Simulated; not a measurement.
# CH3Cl: test of scalar relativity in Python

Aim: a test of scalar relativity, for CH3Cl, run from a script. SMILES: CCl.

Program: an electronic-structure code through its Python package. The levels of theory stand in the script. These are calculated values, not measurements.

## 1. The structure

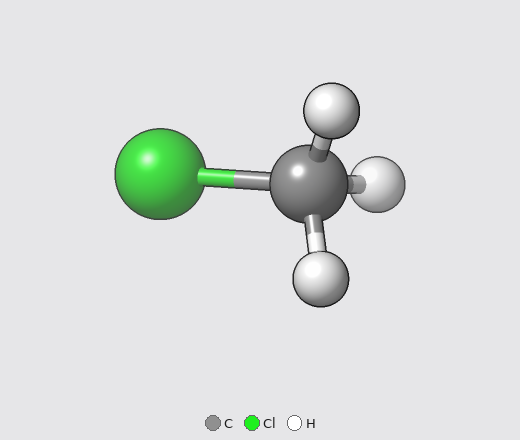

The starting structure, viewed from a chosen angle; carbon grey, chlorine green, hydrogen white.

No structure file is read: the coordinates are typed or built in the script.

## 2. The script

run_x2c.py

```python
import dft as az
import numpy as np
from rdkit import Chem
from rdkit.Chem import AllChem


def main() -> None:
    rd = Chem.AddHs(Chem.MolFromSmiles("CCl"))
    AllChem.EmbedMolecule(rd, randomSeed=487)
    AllChem.UFFOptimizeMolecule(rd)
    system = az.Crystal.molecule()
    for atom, xyz in zip(rd.GetAtoms(), rd.GetConformer().GetPositions()):
        system = system.atom(atom.GetSymbol(), xyz.round(5).tolist())

    setup = (
        system.calculation()
        .functional("pbe", dispersion="d4")
        .forces()
    )
    sets = {"none": "cc-pVTZ", "scalar": "cc-pVTZ-DK"}
    found = {kind: setup.basis(gaussian=basis).pseudopotentials(relativity=kind).run().report for kind, basis in sets.items()}
    for kind, each in found.items():
        dipole = 4.803205 * np.linalg.norm(each["charge_distribution"]["dipole_moment_e_ang"])
        print(f"{kind:7s} E = {each['free_energy_ev']:.4f} eV  dipole {dipole:.3f} D  largest force component {np.abs(each['forces_ev_ang']).max():.4f} eV/A")
    print(f"relativity lowers the total energy by {found['none']['free_energy_ev'] - found['scalar']['free_energy_ev']:.3f} eV")


if __name__ == "__main__":
    main()
```

## 3. The calls as engine input

The package turns the script's settings into the engine's input (first run):

```yaml
crystal:
  periodic: [false, false, false]
  atoms:
    - { symbol: C, position_ang: [-0.13362, -0.00261, 0.00432] }
    - { symbol: Cl, position_ang: [1.64309, 0.03213, -0.05317] }
    - { symbol: H, position_ang: [-0.52095, -0.56571, -0.86956] }
    - { symbol: H, position_ang: [-0.4637, -0.49901, 0.93996] }
    - { symbol: H, position_ang: [-0.52482, 1.0352, -0.02155] }
basis:
  gaussian:
    orbitals: cc-pVTZ
hamiltonian:
  xc: pbe
  dispersion: d4
  pseudopotentials:
    relativity: none
output:
  forces: true
```

## 4. Running it

The run is started by

```console
$ python run_x2c.py
```

The program printed:

```text
none    E = -13602.8969 eV  dipole 1.821 D  largest force component 0.8504 eV/A
scalar  E = -13642.0179 eV  dipole 1.807 D  largest force component 0.8642 eV/A
relativity lowers the total energy by 39.121 eV
```

Wall time 3.7 s (1 thread of Arm Neoverse V1, shared host); peak memory 0.23 GiB.

## 5. What changed from run to run

The engine's inputs for the other runs:

Run 2, against run 1:

```diff
@@ -11 +11 @@
-    orbitals: cc-pVTZ
+    orbitals: cc-pVTZ-DK
@@ -16 +16 @@
-    relativity: none
+    relativity: scalar
```

## 6. The runs side by side

One row for each of the 2 runs:

```csv
run,basis,relativity,energy (eV),SCF cycles,CPU time (s)
1,cc-pVTZ,none,-13602.8969,16,1.5
2,cc-pVTZ-DK,scalar,-13642.0179,16,1.6
```

## 7. What came out

| quantity | value |
| --- | --- |
| relativistic lowering of the total energy | 39.121 eV |
| runs compared | 2 |

In words: The total moves by -39.1 eV, nearly all in the cores, and the dipole from 1.82 to 1.81 D. The geometry is a force-field or estimated start, not a minimum of this method. The basis set changes with the Hamiltonian (a set recontracted for scalar relativity), and most of the change in the total lies in the cores.
